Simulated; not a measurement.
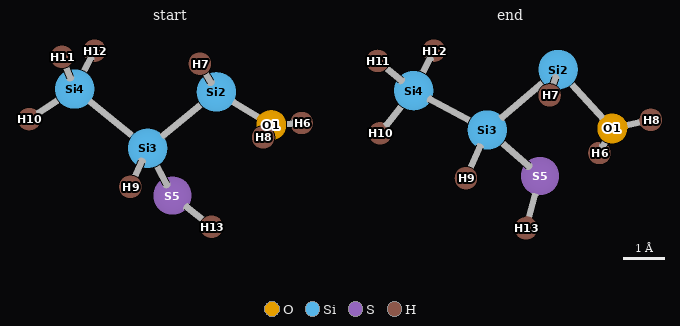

The structure of Si3H8SO before (left) and after (right) a relaxation, at one scale.

The picture is a ball-and-stick view, seen at a tilt.

The run was meant to prepare an end point of a later path (hydrogen shift) calculation, from a guessed geometry; whether the relaxed structure still is that end point isn't judged here.

Computed with an electronic-structure code, RKS r2SCAN-D4/6-31G.

Input file:
```yaml
crystal:
  periodic: [false, false, false]
  atoms:
    - { symbol: O, position_ang: [-2.0842, 0.2081, 1.901] }
    - { symbol: Si, position_ang: [-0.782, -0.5183, 1.3052] }
    - { symbol: Si, position_ang: [0.2328, 0.7608, -0.3301] }
    - { symbol: Si, position_ang: [1.9971, -0.5908, -1.1363] }
    - { symbol: S, position_ang: [-1.1411, 1.3303, -1.8594] }
    - { symbol: H, position_ang: [-2.9868, -0.1028, 1.6125] }
    - { symbol: H, position_ang: [0.1696, -0.7762, 2.4414] }
    - { symbol: H, position_ang: [-1.64052, 0.77875, 2.57747] }
    - { symbol: H, position_ang: [0.8278, 2.0316, 0.3057] }
    - { symbol: H, position_ang: [2.7072, 0.0867, -2.1722] }
    - { symbol: H, position_ang: [2.8527, -0.9796, -0.0226] }
    - { symbol: H, position_ang: [1.3697, -1.8434, -1.6833] }
    - { symbol: H, position_ang: [-1.9509, 2.1501, -1.0795] }
basis:
  gaussian: { orbitals: "6-31G" }
hamiltonian:
  xc: r2scan
  dispersion: d4
relax:
  f_tol: 0.02
  max_steps: 50
```

Run as
```bash
dft run input.yaml --threads 2 --pin off --max-ram 3072MiB --backend cpu --events-out ev --progress --plain --runs-dir out
```

Summarise the run.

Answer. The relaxation stopped without meeting its thresholds, so the last structure isn't shown to be converged. It used up its limit of 50 steps. The largest move after the best rigid fit is that of H8, 1.65 Å. Largest moves by element: H 1.65 Å, S 0.97 Å, Si 0.87 Å, O 0.16 Å. Some distances before and after: S5–H6 4.185 → 2.060 Å, O1–Si2 1.606 → 2.033 Å, Si3–S5 2.133 → 2.368 Å, Si2–Si3 2.311 → 2.491 Å. Bond angles that change, for instance: H6–O1–H8 141.5° → 114.2°, O1–Si2–Si3 111.6° → 86.2°, Si2–O1–H8 98.7° → 119.3°. Among other motions, groups turn about Si3–S5 by about 65°. The energy falls by 3.588 eV in 43 accepted moves (49 points after the start). Largest force component: 7.3 eV/Å at the start, 0.15 eV/Å at the end. The line search rejected the trial steps at points 5, 9, 28, 29, 39, 44 of the run, counted from 0. The run took 3.9 min on 2 threads of Arm Neoverse V2 (shared host), peak memory 0.19 GiB.
